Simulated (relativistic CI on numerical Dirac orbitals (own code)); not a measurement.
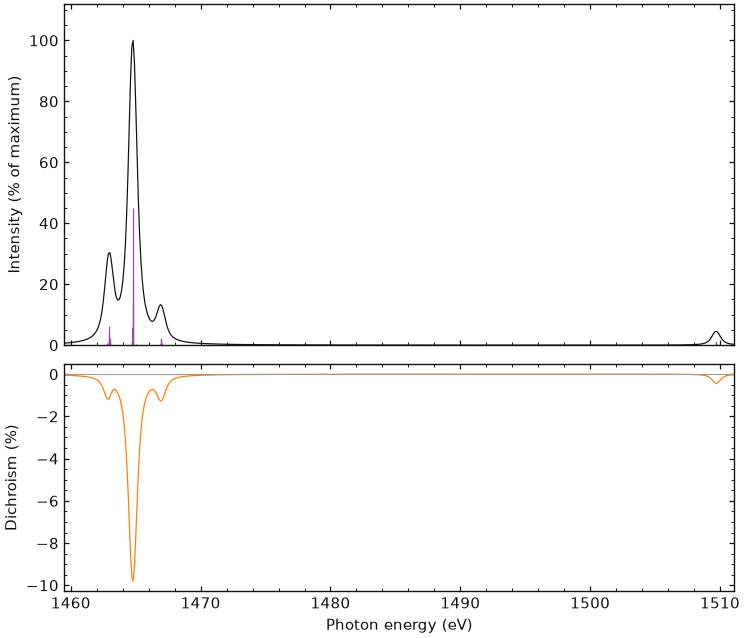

Computed core-level spectrum (absorption) of an ion of charge +3 in a field of D3d symmetry with B20 = 2,400, B40 = 1,140, B43 = −230, B60 = 530, B63 = −520, B66 = −100 cm⁻¹ (Wybourne parameters). Sticks are the strongest transitions, on a scale of their own. Multiplet model: relativistic Dirac–Coulomb–Breit theory, one configuration a step, Slater integrals scaled by 0.7, 300 K, Voigt broadening (Lorentzian 0.6 eV, Gaussian 0.4 eV full widths), computed with a radial Dirac CI code. Dichroism is for the ground state at zero temperature, magnetised by a magnetic field of 10 T along z.

Which element and which edge or line is it?

M₄,₅ X-ray absorption of Tm IV (Tm³⁺), initial configuration [Xe] 4f¹². The main maxima lie at 1463.0 eV (30), 1464.8 eV (100) and 1466.9 eV (13), heights in % of the largest; the centroid is at 1466.0 eV. The lower edge holds 0.97 of the intensity (branching ratio, edges parted at 1488 eV), and the core spin-orbit splitting of the orbitals is 46.0 eV. The ground state has S = 0.99. The circular dichroism (Δm = −1 less Δm = +1) is largest at 1464.8 eV, −10 % of the isotropic maximum; its integrals over the lower and upper edge are −0.027 and −0.001 of the sum over the three polarisations. The magnetised ground state has ⟨Lz⟩ = −0.17 and ⟨Sz⟩ = −0.04.

Caveat: free-ion energies, so absolute edge positions are off by a few eV from solids.
